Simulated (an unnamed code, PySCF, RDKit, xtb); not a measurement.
# CH6AlMgN: a search for the lowest isomer, part 3 of 3

Given the formula CH6AlMgN and nothing else, which arrangement of the atoms is the most stable in the gas at 298.15 K, and what are its properties?

xtb, the unnamed code and PySCF; isolated molecules. Earlier steps stand in the parts before.

**12. c669a at CCSD(T)/def2-SVP**

Contents of input.yaml:

```yaml
crystal:
  periodic: [false, false, false]
  atoms:
    - {symbol: C, position_ang: [0.655888, 1.455331, -0.537391]}
    - {symbol: Al, position_ang: [0.659859, -0.455304, -1.021043]}
    - {symbol: Mg, position_ang: [-1.992761, -0.812350, 0.876700]}
    - {symbol: "N", position_ang: [-0.625875, -1.464773, -0.310897]}
    - {symbol: H, position_ang: [0.570920, 2.093076, -1.435221]}
    - {symbol: H, position_ang: [-0.162757, 1.751492, 0.144006]}
    - {symbol: H, position_ang: [1.601702, 1.743209, -0.044826]}
    - {symbol: H, position_ang: [1.764166, -1.050443, -1.998230]}
    - {symbol: H, position_ang: [-0.611786, -2.453430, -0.569285]}
    - {symbol: H, position_ang: [-3.195984, -0.244674, 1.920613]}
basis:
  gaussian: {orbitals: def2-SVP}
correlation: {method: ccsd_t, frozen_orbitals: {"N": 1, H: 0, Mg: 1, Al: 5, C: 1}}
total_charge: 0
```

Run with:

```console
$ dft run input.yaml --threads 2 --pin off --max-ram 4350MiB --events-out events.jsonl --progress --plain --runs-dir runs
```

Standard output (excerpt; [...] marks lines left out):

```text
Warning: RAYON_NUM_THREADS=2 ignored (pool sized by the plan → 2); use --threads N
Functional definition: HF
  name "HF"
[...]
907 factors; integrals over basis functions are off by at most 1.1e-3 eV
[...]
mean field -14616.77368110 eV, -537.1565251752 hartree, gradient 1.7e-6 eV, S^2 0.000000; 0 other end points of the search recorded, 0 dependent functions left out
8 core orbitals not correlated, not the lowest: weight in the atoms' cores, before any rotation towards them, 1.000 or more for the frozen orbitals, at most 0.000 for the correlated occupied ones
reference -14616.77368110 eV, -537.1565251752 hartree; 14, 14 occupied and 72, 72 virtual orbitals, 907 factors
second order -11.65112899 eV of doubles, -0.00000000 eV of singles
cycle   1  -12.30391176 eV  change   -6.5e-1 eV  update   9.3e-2
[...]
cycle   9  -12.77891605 eV  change    1.6e-6 eV  update   2.0e-5
perturbative correction -0.35837359 eV, -0.0131699864 hartree
Total energy: -14629.91097073 eV, -537.6393116646 hartree
```

It took 5.4 s on 2 threads of Arm Neoverse V1, shared host.

**13. Putting it together**

Energies in kcal/mol from c669b; G adds the thermal terms to the CCSD(T)/def2-SVP + MP2/def2-TZVPP - MP2/def2-SVP energy. The columns left of the relaxed level are at the tight-binding geometries.

```
label                 SMILES     spin  GFN2-xTB  HF/STO-3G  r2SCAN-D4/def2-SVP  B3LYP-D3(BJ)/def2-SVP  HF/def2-SVP  MP2/def2-SVP  CCSD(T)/def2-SVP + MP2/def2-TZVPP - MP2/def2-SVP    G  share at equilibrium     T1
c669b  [CH3][AlH][NH][MgH] ‡  singlet       0.0        0.0                 0.0                    0.0          0.0           0.0                                               0.0  0.0                95.2 %  0.013
c669a    [CH3][AlH][NH][MgH]  singlet      -0.1       -4.7                 4.2                    0.5         -1.3           1.1                                               2.3  1.8                 4.8 %  0.012
c278a    [CH3][Mg][NH][AlH2]  singlet      11.9        3.9                11.7                    3.7          2.4           3.4                                               4.7  4.5               < 0.1 %  0.013
```

‡ marks the bonded skeleton alone, with all bonds drawn single: no Lewis structure was assigned that passes a check against the bond lengths.

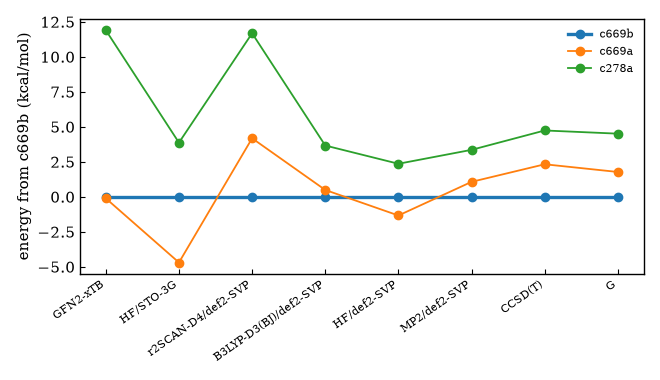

The finalists at each level, measured from c669b.

Lowest found: c669b, `[CH3][AlH][NH][MgH]` ‡, a singlet of point group Cs. Bond lengths: C1–Al2 1.952 Å, Al2–N4 1.759 Å, Mg3–N4 1.955 Å, C1–H5 1.102 Å, C1–H6 1.104 Å, C1–H7 1.104 Å, Al2–H8 1.640 Å, N4–H9 1.017 Å, Mg3–H10 1.694 Å. Some angles: C1–Al2–N4 138.9°, Al2–N4–Mg3 99.0°, C1–Al2–H8 122.3°, N4–Al2–H8 98.8°, Al2–C1–H5 112.1°, Al2–C1–H6 111.0°, Al2–C1–H7 111.0°, Al2–N4–H9 129.2°, Mg3–N4–H9 131.8°, N4–Mg3–H10 166.1°.

```xyz
10

C    -0.0146    1.7944   -0.6368
Al   -0.9416    0.1607   -0.1040
Mg   -2.2328   -2.2031    0.7520
N    -2.1668   -0.9336   -0.7328
H    -0.3436    2.1544   -1.6252
H     1.0764    1.6340   -0.6810
H    -0.1886    2.6036    0.0932
H    -0.6437   -0.5896    1.3231
H    -2.6747   -0.8922   -1.6126
H    -2.5727   -3.4853    1.8054
```

‡ marks the bonded skeleton alone, with all bonds drawn single: no Lewis structure was assigned that passes a check against the bond lengths.

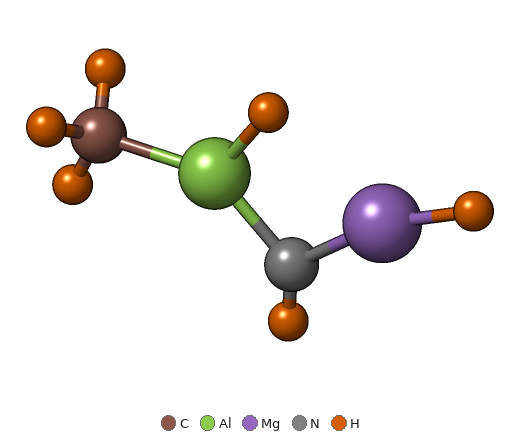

The lowest structure found, seen from a chosen angle (carbon brown, aluminium green, magnesium purple, nitrogen grey, hydrogen orange).

**14. Density, orbitals and dipole (PBE0/def2-TZVPD)**

Contents of input.yaml:

```yaml
crystal:
  periodic: [false, false, false]
  atoms:
    - {symbol: C, position_ang: [-0.014626, 1.794402, -0.636769]}
    - {symbol: Al, position_ang: [-0.941557, 0.160729, -0.103987]}
    - {symbol: Mg, position_ang: [-2.232794, -2.203128, 0.751979]}
    - {symbol: N, position_ang: [-2.166816, -0.933580, -0.732831]}
    - {symbol: H, position_ang: [-0.343638, 2.154355, -1.625169]}
    - {symbol: H, position_ang: [1.076361, 1.633962, -0.680964]}
    - {symbol: H, position_ang: [-0.188643, 2.603628, 0.093205]}
    - {symbol: H, position_ang: [-0.643698, -0.589605, 1.323093]}
    - {symbol: H, position_ang: [-2.674689, -0.892232, -1.612619]}
    - {symbol: H, position_ang: [-2.572732, -3.485293, 1.805436]}
basis:
  gaussian:
    orbitals: def2-TZVPD
hamiltonian:
  xc: pbe0
output:
  forces: true
  orbitals: {seedname: orbitals}
```

Run with:

```console
$ dft run input.yaml --threads 2 --pin off --max-ram 4350MiB --events-out events.jsonl --progress --plain --runs-dir runs
```

Standard output (excerpt; [...] marks lines left out):

```text
Warning: RAYON_NUM_THREADS=2 ignored (pool sized by the plan → 2); use --threads N
Functional definition: PBE0
  name "PBE0"
[...]
1261 factors; their error is unknown
[...]
mean field -14659.41332931 eV, -538.7235033448 hartree, gradient 1.5e-5 eV, S^2 0.000000; 0 other end points of the search recorded, 0 dependent functions left out
[...]
reference -14659.41338081 eV, -538.7235052374 hartree; 22, 22 occupied and 184, 184 virtual orbitals, 1261 factors
[...]
Atom 5 at     1.076361     1.633962    -0.680964 Å, force    -0.295651     0.045386     0.010992 eV/Å
Atom 6 at    -0.188643     2.603628     0.093205 Å, force     0.048320    -0.217942    -0.199655 eV/Å
Atom 7 at    -0.643698    -0.589605     1.323093 Å, force    -0.012788    -0.050780     0.042029 eV/Å
Atom 8 at    -2.674689    -0.892232    -1.612619 Å, force     0.192638    -0.000260     0.313036 eV/Å
Atom 9 at    -2.572732    -3.485293     1.805436 Å, force    -0.011175    -0.058541     0.055100 eV/Å
Dipole moment:     0.125117     0.376431    -0.267677 e Å
```

Run time: 6.6 s. Hardware: 2 threads of Arm Neoverse V1, shared host.

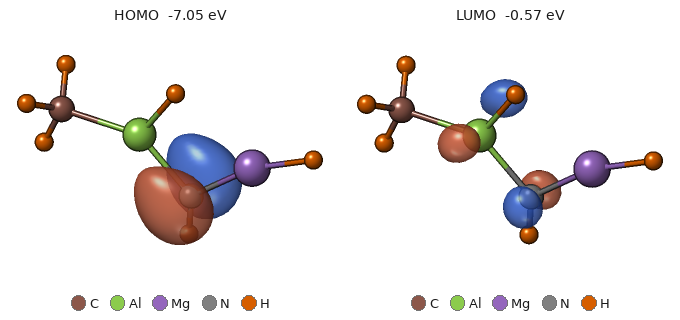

Frontier orbitals of this run, surfaces at ±0.2 Å^-3/2.

**15. Frequencies after a tight-binding relaxation (GFN2-xTB)**

Contents of start.xyz:

```xyz
10
c669b
C     -0.014626     1.794402    -0.636769
Al    -0.941557     0.160729    -0.103987
Mg    -2.232794    -2.203128     0.751979
N     -2.166816    -0.933580    -0.732831
H     -0.343638     2.154355    -1.625169
H      1.076361     1.633962    -0.680964
H     -0.188643     2.603628     0.093205
H     -0.643698    -0.589605     1.323093
H     -2.674689    -0.892232    -1.612619
H     -2.572732    -3.485293     1.805436
```

Run with:

```console
$ xtb start.xyz --gfn 2 --ohess tight
```

Standard output (excerpt; [...] marks lines left out):

```text
[...]
         ::                     SUMMARY                     ::
         :::::::::::::::::::::::::::::::::::::::::::::::::::::
         :: total energy              -9.731923408268 Eh    ::
         :: gradient norm              0.000160117072 Eh/a0 ::
         :: HOMO-LUMO gap              2.868270656963 eV    ::
         ::.................................................::
         :: SCC energy                -9.839076714784 Eh    ::
         :: -> isotropic ES            0.084690046821 Eh    ::
         :: -> anisotropic ES          0.010942877600 Eh    ::
         :: -> anisotropic XC         -0.002359306205 Eh    ::
         :: -> dispersion             -0.004678974860 Eh    ::
         :: repulsion energy           0.107153306516 Eh    ::
         :: add. restraining           0.000000000000 Eh    ::
         :: total charge               0.000000000000 e     ::
         :::::::::::::::::::::::::::::::::::::::::::::::::::::
[...]
          | TOTAL ENERGY               -9.731923408258 Eh   |
          | TOTAL ENTHALPY             -9.666563431586 Eh   |
          | TOTAL FREE ENERGY          -9.707030273084 Eh   |
          | GRADIENT NORM               0.000160128096 Eh/α |
[...]
```

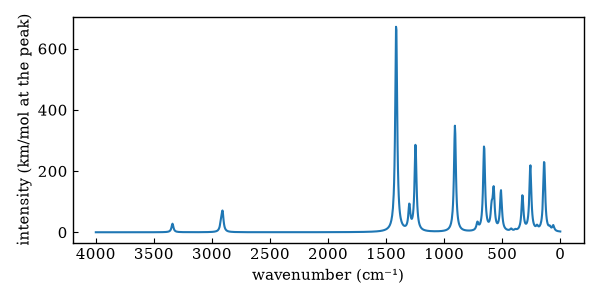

Harmonic infrared spectrum, unscaled, lines broadened by 10 cm⁻¹.

**16. Electronic excitations (TD-B3LYP/def2-SVPD)**

An in-house driver calls PySCF's response routines at TD-B3LYP/def2-SVPD; it has no typed input.

Standard output:

```text
coarse grid: 9120 points
cycle   1  E = -538.6391645527  dE =  2.408e-02  |g| = 7.752e-01  |ddm| = 4.000e+00
cycle   2  E = -538.0412729145  dE =  5.979e-01  |g| = 1.605e+00  |ddm| = 2.629e+00
cycle   3  E = -538.7746880207  dE = -7.334e-01  |g| = 2.436e-01  |ddm| = 1.926e+00
cycle   4  E = -538.7905544197  dE = -1.587e-02  |g| = 8.404e-02  |ddm| = 3.761e-01
cycle   5  E = -538.7924033516  dE = -1.849e-03  |g| = 1.302e-02  |ddm| = 1.320e-01
cycle   6  E = -538.7924727195  dE = -6.937e-05  |g| = 2.187e-03  |ddm| = 2.887e-02
cycle   7  E = -538.7924741093  dE = -1.390e-06  |g| = 3.728e-04  |ddm| = 4.039e-03
final grid: 77856 points
cycle   8  E = -538.8565240560  dE = -1.378e-05  |g| = 3.920e-03  |ddm| = 3.800e-02
cycle   9  E = -538.8565187214  dE =  5.335e-06  |g| = 6.079e-03  |ddm| = 1.103e-02
cycle  10  E = -538.8565277415  dE = -9.020e-06  |g| = 1.032e-03  |ddm| = 6.395e-03
cycle  11  E = -538.8565280125  dE = -2.710e-07  |g| = 1.044e-04  |ddm| = 1.059e-03
cycle  12  E = -538.8565280153  dE = -2.770e-09  |g| = 2.613e-05  |ddm| = 2.729e-04
cycle  13  E = -538.8565280155  dE = -2.360e-10  |g| = 4.812e-06  |ddm| = 6.018e-05
converged SCF energy = -538.8565280155

Static polarisability (au): isotropic 79.079, principal 65.371 70.209 101.657

Singlet excitations
state   eV       nm        f      main configurations
  1   5.2371    236.7   0.07354   H->L+1 0.97
  2   5.4329    228.2   0.01619   H-1->L 0.88, H-2->L 0.09
  3   5.5482    223.5   0.03464   H->L 0.89
  4   5.6899    217.9   0.06450   H-1->L+1 0.87
  5   5.6981    217.6   0.00133   H->L+2 0.96
  6   5.9199    209.4   0.02317   H-2->L 0.81, H-1->L 0.09
  7   5.9678    207.8   0.04824   H->L+3 0.87
  8   6.1149    202.8   0.00392   H->L+4 0.97

Triplet excitations (Tamm-Dancoff, eV): 4.3553 4.8865 5.1390
```

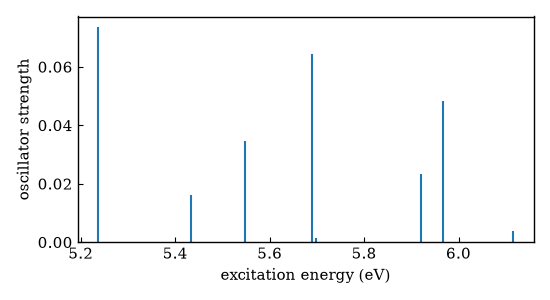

Vertical excitations as sticks.

The roots found:

```
excited state  energy (eV)  strength
            1        5.237    0.0735
            2        5.433    0.0162
            3        5.548    0.0346
            4        5.690    0.0645
            5        5.698    0.0013
            6        5.920    0.0232
            7        5.968    0.0482
            8        6.115    0.0039
```

**17. NMR shieldings (GIAO PBE0/pcSseg-1)**

An in-house driver calls PySCF's response routines at GIAO PBE0/pcSseg-1; it has no typed input.

Standard output:

```text
coarse grid: 9120 points
cycle   1  E = -538.4921949072  dE =  2.236e-02  |g| = 7.248e-01  |ddm| = 2.886e+00
cycle   2  E = -538.1055304868  dE =  3.867e-01  |g| = 1.372e+00  |ddm| = 1.619e+00
cycle   3  E = -538.6096344386  dE = -5.041e-01  |g| = 1.990e-01  |ddm| = 1.273e+00
cycle   4  E = -538.6199081134  dE = -1.027e-02  |g| = 6.196e-02  |ddm| = 2.033e-01
cycle   5  E = -538.6208796109  dE = -9.715e-04  |g| = 9.099e-03  |ddm| = 5.507e-02
cycle   6  E = -538.6209072097  dE = -2.760e-05  |g| = 1.569e-03  |ddm| = 1.204e-02
cycle   7  E = -538.6209078183  dE = -6.086e-07  |g| = 2.742e-04  |ddm| = 1.716e-03
final grid: 77856 points
cycle   8  E = -538.6425876045  dE = -8.558e-06  |g| = 6.813e-03  |ddm| = 1.151e-02
cycle   9  E = -538.6425730747  dE =  1.453e-05  |g| = 1.040e-02  |ddm| = 1.166e-02
cycle  10  E = -538.6425975190  dE = -2.444e-05  |g| = 1.643e-03  |ddm| = 7.589e-03
cycle  11  E = -538.6425981504  dE = -6.315e-07  |g| = 2.467e-04  |ddm| = 1.308e-03
cycle  12  E = -538.6425981635  dE = -1.307e-08  |g| = 2.784e-05  |ddm| = 1.898e-04
cycle  13  E = -538.6425981637  dE = -1.586e-10  |g| = 5.722e-06  |ddm| = 3.135e-05
converged SCF energy = -538.6425981637

GIAO shielding tensors (ppm)
atom      isotropic    diamagn.    paramagn.     s11        s22        s33       span
  0 C      195.163     252.965     -57.802    189.584    196.098    199.808     10.223
  1 Al     363.103     797.359    -434.256    233.536    359.429    496.345    262.809
  2 Mg     487.479     710.105    -222.626    371.984    413.184    677.269    305.285
  3 N      155.123     324.115    -168.992     64.814    159.788    240.766    175.952
  4 H       31.431      29.340       2.091     27.165     28.646     38.483     11.318
  5 H       31.477      30.790       0.687     27.146     28.391     38.894     11.747
  6 H       31.477      29.407       2.071     27.147     28.393     38.893     11.746
  7 H       27.204      31.147      -3.943     22.809     27.635     31.169      8.360
  8 H       28.789      32.642      -3.853     24.356     24.656     37.354     12.998
  9 H       26.803      27.034      -0.231     23.919     24.307     32.183      8.264
```

Isotropic shieldings (absolute, not shifts):

```
atoms  shielding (ppm)
   C1            195.2
  Al2            363.1
  Mg3            487.5
   N4            155.1
   H5            31.43
   H6            31.48
   H7            31.48
   H8            27.20
   H9            28.79
  H10            26.80
```

**18. The cation at the same geometry (PBE0/def2-TZVPD)**

input.yaml, as its differences from that of step 14:

```diff
@@ -1 +1,3 @@
+basis:
+  gaussian: {orbitals: def2-TZVPD}
 crystal:
@@ -13,9 +15,4 @@
     - {symbol: H, position_ang: [-2.572732, -3.485293, 1.805436]}
-basis:
-  gaussian:
-    orbitals: def2-TZVPD
-hamiltonian:
-  xc: pbe0
-output:
-  forces: true
-  orbitals: {seedname: orbitals}
+total_charge: 1
+magnetization: {spin_polarized: true, initial_magnetization: 1}
+hamiltonian: {xc: {name: PBE0}}
```

Run with:

```console
$ dft run input.yaml --threads 2 --pin off --max-ram 4350MiB --events-out events.jsonl --progress --plain --runs-dir runs
```

Standard output (excerpt; [...] marks lines left out):

```text
Warning: RAYON_NUM_THREADS=2 ignored (pool sized by the plan → 2); use --threads N
[... 2 set-up lines as earlier in the session ...]
[...]
1261 factors; their error is unknown
[...]
mean field -14650.49534401 eV, -538.3957734298 hartree, gradient 9.5e-6 eV, S^2 0.763495; 5 other end points of the search recorded, 0 dependent functions left out
reference -14650.49539409 eV, -538.3957752703 hartree; 22, 21 occupied and 184, 185 virtual orbitals, 1261 factors
Total energy: -14650.49539409 eV, -538.3957752703 hartree
```

Wall time 33 s (2 threads of Arm Neoverse V1, shared host); peak memory 0.69 GiB.

Difference from the parent: 8.92 eV.

**19. The anion at the same geometry (PBE0/def2-TZVPD)**

input.yaml, as its differences from that of step 18:

```diff
@@ -1,3 +1 @@
-basis:
-  gaussian: {orbitals: def2-TZVPD}
 crystal:
@@ -15,4 +13,7 @@
     - {symbol: H, position_ang: [-2.572732, -3.485293, 1.805436]}
-total_charge: 1
+basis:
+  gaussian: {orbitals: def2-TZVPD}
+hamiltonian: {xc: {name: PBE0}}
+scf: {lower_state_search: "off"}
 magnetization: {spin_polarized: true, initial_magnetization: 1}
-hamiltonian: {xc: {name: PBE0}}
+total_charge: -1
```

Run with:

```console
$ dft run input.yaml --threads 2 --pin off --max-ram 4350MiB --events-out events.jsonl --progress --plain --runs-dir runs
```

Standard output (excerpt; [...] marks lines left out):

```text
Warning: RAYON_NUM_THREADS=2 ignored (pool sized by the plan → 2); use --threads N
[... 2 set-up lines as earlier in the session ...]
[...]
1261 factors; their error is unknown
[...]
a density is far from that of the atoms, so the factors are made again for it
1554 factors; integrals over basis functions are off by at most 9.9e-4 eV
mean field -14659.04234001 eV, -538.7098697397 hartree, gradient 7.4e-6 eV, S^2 0.751394; 0 other end points of the search recorded, 0 dependent functions left out
reference -14659.04238305 eV, -538.7098713213 hartree; 23, 22 occupied and 183, 184 virtual orbitals, 1554 factors
Total energy: -14659.04238305 eV, -538.7098713213 hartree
Checks for a lower state left out: stability, starts, cluster_reference, orbital_swaps, neighbouring_geometries, increment
```

Run time: 13 s. Hardware: 2 threads of Arm Neoverse V1, shared host; peak memory 0.59 GiB.

Parent less the species with the added electron: -0.37 eV. The extra electron isn't bound at this geometry, so the number measures the basis, not the molecule.

**20. The triplet at the same geometry (PBE0/def2-TZVPD)**

Contents of input.yaml:

```yaml
basis:
  gaussian:
    orbitals: def2-TZVPD
crystal:
  periodic: [false, false, false]
  atoms:
    - {symbol: C, position_ang: [-0.014626, 1.794402, -0.636769]}
    - {symbol: Al, position_ang: [-0.941557, 0.160729, -0.103987]}
    - {symbol: Mg, position_ang: [-2.232794, -2.203128, 0.751979]}
    - {symbol: "N", position_ang: [-2.166816, -0.933580, -0.732831]}
    - {symbol: H, position_ang: [-0.343638, 2.154355, -1.625169]}
    - {symbol: H, position_ang: [1.076361, 1.633962, -0.680964]}
    - {symbol: H, position_ang: [-0.188643, 2.603628, 0.093205]}
    - {symbol: H, position_ang: [-0.643698, -0.589605, 1.323093]}
    - {symbol: H, position_ang: [-2.674689, -0.892232, -1.612619]}
    - {symbol: H, position_ang: [-2.572732, -3.485293, 1.805436]}
magnetization:
  spin_polarized: true
  initial_magnetization: 2
hamiltonian:
  xc: {name: PBE0}
```

Run with:

```console
$ dft run input.yaml --threads 2 --pin off --max-ram 4350MiB --events-out events.jsonl --progress --plain --runs-dir runs
```

Standard output (excerpt; [...] marks lines left out):

```text
Warning: RAYON_NUM_THREADS=2 ignored (pool sized by the plan → 2); use --threads N
[... 2 set-up lines as earlier in the session ...]
[...]
1261 factors; their error is unknown
[...]
mean field -14655.00195075 eV, -538.5613881730 hartree, gradient 2.4e-5 eV, S^2 2.009669; 7 other end points of the search recorded, 0 dependent functions left out
reference -14655.00200931 eV, -538.5613903251 hartree; 23, 21 occupied and 183, 185 virtual orbitals, 1261 factors
Total energy: -14655.00200931 eV, -538.5613903251 hartree
```

Run time: 24 s. Hardware: 2 threads of Arm Neoverse V1, shared host; peak memory 0.67 GiB.

It lies 4.41 eV above the singlet.

**21. Summary of results**

The summary covers parts 1 to 3.

```
                                                        quantity                                                                                 value
                                          lowest structure found                                                    [CH3][AlH][NH][MgH] ‡, singlet, Cs
                                                   next finalist                                [CH3][AlH][NH][MgH], singlet, 1.8 kcal/mol higher in G
                       share at equilibrium, among the finalists                                                                                95.2 %
                                                          funnel  109 starts, 70 minima at GFN2-xTB, 19 screening runs, 4 rescued, 6 relaxed, 3 ranked
harmonic wavenumbers, lowest and highest (B3LYP-D3(BJ)/def2-SVP)                                                                      63 and 3605 cm⁻¹
                             rotational constants, same geometry                                                         0.6179, 0.06579, 0.06013 cm⁻¹
                                 dipole moment (PBE0/def2-TZVPD)                                                                                2.30 D
                                   HOMO energy (PBE0/def2-TZVPD)                                                                              -7.05 eV
                                   LUMO energy (PBE0/def2-TZVPD)                                                                              -0.57 eV
                                 HOMO–LUMO gap (PBE0/def2-TZVPD)                                                                               6.48 eV
                          lowest excitation (TD-B3LYP/def2-SVPD)                                                                   5.24 eV (f = 0.074)
             lowest triplet excitation, same level, Tamm-Dancoff                                                                               4.36 eV
                                      vertical ionisation energy                                                                               8.92 eV
                                      vertical electron affinity                                    -0.37 eV (unbound: the value depends on the basis)
                                   vertical triplet less singlet                                                                              +4.41 eV
```

**Reading.** The lowest structure found is `[CH3][AlH][NH][MgH]` ‡. The next finalist is drawn with the same bonds, or is the same ion pair with the metal elsewhere. HF/STO-3G, r2SCAN-D4/def2-SVP, B3LYP-D3(BJ)/def2-SVP, HF/def2-SVP and MP2/def2-SVP already put its bonding pattern lowest among the structures in one piece; GFN2-xTB favours the singlet [CH2][N]1[MgH][H][AlH2]1 ‡ (c009a, not a finalist). 7 minima inside the window were never screened. Lowest found is not proven lowest: the search is finite, and each finalist counts with one conformer. Patterns outside the rules of the enumeration were met only by chance. Bonds to the alkali or alkaline-earth atom are largely ionic, and its place along soft bends is ill-defined.

‡ marks the bonded skeleton alone, with all bonds drawn single: no Lewis structure was assigned that passes a check against the bond lengths.
